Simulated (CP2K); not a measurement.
# NEXAFS of 3-cyanopyridine from linear-response TDDFT, part 2 of 3

Where do the core excitations of 3-cyanopyridine lie (C K edge), and which settings decide that?

CP2K 2026.2; core excitations of 3-cyanopyridine by linear-response TDDFT with core-valence separation.

So far. Step 2 (Geometry): The optimisation converged. Bond lengths (Å): N1–C2 1.167, C2–C3 1.429, C3–C4 1.405, C3–C8 1.411, C4–C5 1.391, C5–C6 1.398, C6–N7 1.346, N7–C8 1.338, C–H 1.089 to 1.092.

**4. GW2X correction, C K edge**

Level of this step: core excitations by linear-response TDDFT with core-valence separation, all-electron GAPW, PBEh(45%), GW2X correction of the core level (CP2K).

Changed: GW2X switched on. The orbitals of the earlier run with this functional and basis are copied in, so most of the SCF is skipped.

run.inp

```
&GLOBAL
  PROJECT mol
  RUN_TYPE ENERGY
  PRINT_LEVEL LOW
  PREFERRED_DIAG_LIBRARY SCALAPACK
&END GLOBAL
&FORCE_EVAL
  &DFT
    BASIS_SET_FILE_NAME EMSL_BASIS_SETS
    POTENTIAL_FILE_NAME POTENTIAL
    AUTO_BASIS RI_XAS MEDIUM
    CHARGE 0
    &MGRID
      CUTOFF 300
      REL_CUTOFF 50
      NGRIDS 5
    &END MGRID
    &QS
      METHOD GAPW
    &END QS
    &POISSON
      PERIODIC NONE
      PSOLVER WAVELET
    &END POISSON
    &SCF
      SCF_GUESS RESTART
      EPS_SCF 1.0E-07
      MAX_SCF 60
    &END SCF
    &XC
      &XC_FUNCTIONAL
        &HYB_GGA_XC_PBEH
          _BETA 0.45
        &END HYB_GGA_XC_PBEH
      &END XC_FUNCTIONAL
      &HF
        FRACTION 0.45
        &MEMORY
          MAX_MEMORY 6000
        &END MEMORY
      &END HF
    &END XC
    &XAS_TDP
      &DONOR_STATES
        DEFINE_EXCITED BY_INDEX
        ATOM_LIST 2 3 4 5 6 8
        STATE_TYPES 1s 1s 1s 1s 1s 1s
        N_SEARCH 8
        LOCALIZE
      &END DONOR_STATES
      TAMM_DANCOFF T
      N_EXCITED 30
      GRID C 150 200
      &KERNEL
        RI_REGION 3
        &XC_FUNCTIONAL
          &HYB_GGA_XC_PBEH
            _BETA 0.45
          &END HYB_GGA_XC_PBEH
        &END XC_FUNCTIONAL
        &EXACT_EXCHANGE
          FRACTION 0.45
        &END EXACT_EXCHANGE
      &END KERNEL
      &GW2X
      &END GW2X
    &END XAS_TDP
    &LOCALIZE
    &END LOCALIZE
  &END DFT
  &SUBSYS
    &CELL
      ABC 15 15 15
      PERIODIC NONE
    &END CELL
    &TOPOLOGY
      &CENTER_COORDINATES
      &END CENTER_COORDINATES
    &END TOPOLOGY
    &COORD
      N     3.506115    0.439099   -0.080547
      C     2.353562    0.257720   -0.050741
      C     0.943872    0.026522   -0.018018
      C     0.031349    1.094964    0.009731
      C    -1.328434    0.801108    0.037789
      C    -1.729194   -0.538571    0.033843
      N    -0.869951   -1.574584    0.006338
      C     0.437183   -1.289955   -0.017783
      H     0.390711    2.122905    0.006500
      H    -2.071390    1.597138    0.060711
      H    -2.789626   -0.799221    0.053422
      H     1.125804   -2.137125   -0.041245
    &END COORD
    &KIND N
      BASIS_SET aug-cc-pVDZ
      POTENTIAL ALL
    &END KIND
    &KIND C
      BASIS_SET aug-cc-pVDZ
      POTENTIAL ALL
    &END KIND
    &KIND H
      BASIS_SET aug-cc-pVDZ
      POTENTIAL ALL
    &END KIND
  &END SUBSYS
&END FORCE_EVAL
```

Command:

```bash
$ OMP_NUM_THREADS=2 cp2k.psmp -i run.inp -o run.out
```

Numbers of over 12 decimals in the logs are rounded to 6 here.

The log of the run:

```text
 [... SCF ...]
 Total energy:                                              -340.183833
 [...]
  # Start of calculations for donor state of type 1s for atom   5 of kind C
    The following localized MO(s) have been associated with the donor state(s)
    based on the overlap with the components of a minimal STO basis:
                                             Spin   MO index     overlap(sum)
                                                1          8          0.97929
    The next best overlap for spin 1 is 0.00000 for MO with index    1
    Mulliken population analysis retricted to the associated MO(s) yields:
                                                  Spin  MO index     charge
                                                     1         8      0.978
    - GW2X correction for donor MO with spin  1 and MO index    8:
                             iteration                convergence (eV)
                                     1                       11.133336
                                     2                        2.134975
                                     3                        0.030132
                                     4                        0.000005
      Final GW2X shift for this donor MO (eV):   5.807776
    Calculations done:
    First singlet XAS excitation energy (eV):                287.231345
    Ionization potentials for XPS (GW2X):                    292.938205
  # Start of calculations for donor state of type 1s for atom   8 of kind C
    The following localized MO(s) have been associated with the donor state(s)
    based on the overlap with the components of a minimal STO basis:
                                             Spin   MO index     overlap(sum)
                                                1          3          0.98029
    The next best overlap for spin 1 is 0.00000 for MO with index    1
    Mulliken population analysis retricted to the associated MO(s) yields:
                                                  Spin  MO index     charge
                                                     1         3      0.979
    - GW2X correction for donor MO with spin  1 and MO index    3:
                             iteration                convergence (eV)
[...]
Final GW2X shift for this donor MO (eV):   5.748759
    Calculations done:
    First singlet XAS excitation energy (eV):                287.342278
    Ionization potentials for XPS (GW2X):                    293.782072
  # Computing the RI 3-center Exchange integrals for batch    2(/   3) of 2 atoms of kind: C
  # Start of calculations for donor state of type 1s for atom   4 of kind C
    The following localized MO(s) have been associated with the donor state(s)
    based on the overlap with the components of a minimal STO basis:
                                             Spin   MO index     overlap(sum)
[...]
The following localized MO(s) have been associated with the donor state(s)
    based on the overlap with the components of a minimal STO basis:
                                             Spin   MO index     overlap(sum)
[...]
The next best overlap for spin 1 is 0.00000 for MO with index    1
    Mulliken population analysis retricted to the associated MO(s) yields:
                                                  Spin  MO index     charge
[...]
- GW2X correction for donor MO with spin  1 and MO index    5:
                             iteration                convergence (eV)
[...]
Final GW2X shift for this donor MO (eV):   5.751111
    Calculations done:
    First singlet XAS excitation energy (eV):                287.180155
    Ionization potentials for XPS (GW2X):                    293.650691
  # Computing the RI 3-center Exchange integrals for batch    3(/   3) of 2 atoms of kind: C
  # Start of calculations for donor state of type 1s for atom   2 of kind C
    The following localized MO(s) have been associated with the donor state(s)
    based on the overlap with the components of a minimal STO basis:
                                             Spin   MO index     overlap(sum)
[...]
The next best overlap for spin 1 is 0.00000 for MO with index    1
    Mulliken population analysis retricted to the associated MO(s) yields:
                                                  Spin  MO index     charge
[...]
- GW2X correction for donor MO with spin  1 and MO index    7:
                             iteration                convergence (eV)
[...]
Final GW2X shift for this donor MO (eV):   6.468764
    Calculations done:
    First singlet XAS excitation energy (eV):                288.483431
    Ionization potentials for XPS (GW2X):                    294.008304
  # Start of calculations for donor state of type 1s for atom   3 of kind C
    The following localized MO(s) have been associated with the donor state(s)
    based on the overlap with the components of a minimal STO basis:
                                             Spin   MO index     overlap(sum)
                                                1          4          0.98152
    The next best overlap for spin 1 is 0.00000 for MO with index    1
    Mulliken population analysis retricted to the associated MO(s) yields:
                                                  Spin  MO index     charge
                                                     1         4      0.980
    - GW2X correction for donor MO with spin  1 and MO index    4:
                             iteration                convergence (eV)
[...]
3                        0.031341
                                     4                        0.000006
      Final GW2X shift for this donor MO (eV):   5.449812
    Calculations done:
    First singlet XAS excitation energy (eV):                287.377474
    Ionization potentials for XPS (GW2X):                    293.361938
  !===========================================================================!
  !     End of TDDFPT driven X-rays absorption spectroscopy calculations      !
  !===========================================================================!
 ENERGY| Total FORCE_EVAL ( QS ) energy [hartree]           -338.445587
```

It took 53 s on 2 threads of Arm Neoverse V2, shared host; peak memory 3.2 GiB; 94 s of CPU time.

The closing ENERGY line (-338.446 Ha) differs from the SCF total energy (-340.184 Ha); it is printed after the GW2X step and isn't used here.

Against PBEh(45%) in aug-cc-pVDZ, the leading lines move by +6.47 eV (C2, to 288.48), +5.45 eV (C3, to 287.38), +5.84 eV (C4, to 286.88), +5.81 eV (C5, to 287.23), +5.75 eV (C6, to 287.18) and +5.75 eV (C8, to 287.34).

```tsv
atom	GW2X shift (eV)	core ionisation energy (eV)	leading line (eV)	term value (eV)
C2	6.47	294.01	288.48	5.53
C3	5.45	293.36	287.38	5.98
C4	5.84	293.47	286.88	6.59
C5	5.81	292.94	287.23	5.71
C6	5.75	293.65	287.18	6.47
C8	5.75	293.78	287.34	6.44
```

**5. Another basis, C K edge**

Changed: basis from aug-cc-pVDZ to pc-2.

run.inp

```
&GLOBAL
  PROJECT mol
  RUN_TYPE ENERGY
  PRINT_LEVEL LOW
  PREFERRED_DIAG_LIBRARY SCALAPACK
&END GLOBAL
&FORCE_EVAL
  &DFT
    BASIS_SET_FILE_NAME EMSL_BASIS_SETS
    POTENTIAL_FILE_NAME POTENTIAL
    AUTO_BASIS RI_XAS MEDIUM
    CHARGE 0
    &MGRID
      CUTOFF 300
      REL_CUTOFF 50
      NGRIDS 5
    &END MGRID
    &QS
      METHOD GAPW
    &END QS
    &POISSON
      PERIODIC NONE
      PSOLVER WAVELET
    &END POISSON
    &SCF
      SCF_GUESS ATOMIC
      EPS_SCF 1.0E-07
      MAX_SCF 60
    &END SCF
    &XC
      &XC_FUNCTIONAL
        &HYB_GGA_XC_PBEH
          _BETA 0.45
        &END HYB_GGA_XC_PBEH
      &END XC_FUNCTIONAL
      &HF
        FRACTION 0.45
        &MEMORY
          MAX_MEMORY 6000
        &END MEMORY
      &END HF
    &END XC
    &XAS_TDP
      &DONOR_STATES
        DEFINE_EXCITED BY_INDEX
        ATOM_LIST 2 3 4 5 6 8
        STATE_TYPES 1s 1s 1s 1s 1s 1s
        N_SEARCH 8
        LOCALIZE
      &END DONOR_STATES
      TAMM_DANCOFF T
      N_EXCITED 30
      GRID C 150 200
      &KERNEL
        RI_REGION 3
        &XC_FUNCTIONAL
          &HYB_GGA_XC_PBEH
            _BETA 0.45
          &END HYB_GGA_XC_PBEH
        &END XC_FUNCTIONAL
        &EXACT_EXCHANGE
          FRACTION 0.45
        &END EXACT_EXCHANGE
      &END KERNEL
    &END XAS_TDP
    &LOCALIZE
    &END LOCALIZE
  &END DFT
  &SUBSYS
    &CELL
      ABC 15 15 15
      PERIODIC NONE
    &END CELL
    &TOPOLOGY
      &CENTER_COORDINATES
      &END CENTER_COORDINATES
    &END TOPOLOGY
    &COORD
      N     3.506115    0.439099   -0.080547
      C     2.353562    0.257720   -0.050741
      C     0.943872    0.026522   -0.018018
      C     0.031349    1.094964    0.009731
      C    -1.328434    0.801108    0.037789
      C    -1.729194   -0.538571    0.033843
      N    -0.869951   -1.574584    0.006338
      C     0.437183   -1.289955   -0.017783
      H     0.390711    2.122905    0.006500
      H    -2.071390    1.597138    0.060711
      H    -2.789626   -0.799221    0.053422
      H     1.125804   -2.137125   -0.041245
    &END COORD
    &KIND N
      BASIS_SET pc-2
      POTENTIAL ALL
    &END KIND
    &KIND C
      BASIS_SET pc-2
      POTENTIAL ALL
    &END KIND
    &KIND H
      BASIS_SET pc-2
      POTENTIAL ALL
    &END KIND
  &END SUBSYS
&END FORCE_EVAL
```

The log of the run:

```text
 [... SCF ...]
 Total energy:                                              -340.258637
 [...]
  # Start of calculations for donor state of type 1s for atom   5 of kind C
    The following localized MO(s) have been associated with the donor state(s)
    based on the overlap with the components of a minimal STO basis:
                                             Spin   MO index     overlap(sum)
                                                1          8          0.99883
[...]
Mulliken population analysis retricted to the associated MO(s) yields:
                                                  Spin  MO index     charge
                                                     1         4      1.000
    Calculations done:
    First singlet XAS excitation energy (eV):                281.623745
  !===========================================================================!
  !     End of TDDFPT driven X-rays absorption spectroscopy calculations      !
  !===========================================================================!
 ENERGY| Total FORCE_EVAL ( QS ) energy [hartree]           -340.258637
```

Elapsed: 2.7 min, on 2 threads; peak memory 4.8 GiB.

Against PBEh(45%) in aug-cc-pVDZ, the leading lines move by -0.36 eV (C2, to 281.65), -0.31 eV (C3, to 281.62), -0.27 eV (C4, to 280.77), -0.29 eV (C5, to 281.13), -0.29 eV (C6, to 281.14) and -0.28 eV (C8, to 281.31).

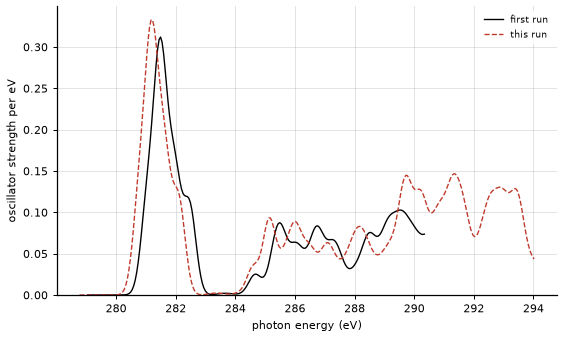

This run beside the first.

[end of part 2 of 3]

[Banner, clock and machine lines of the logs are left out without a mark of their own.]

[Logs are printed without paths, hosts, clocks, repeated set-up lines and the standing remarks that a program may print on its own settings, such as how far it seeks lower states.]

[Hosts, paths, dates, database ids (printed as entryN), source tags and the programs' standing remarks are cut or masked in the printed files.]
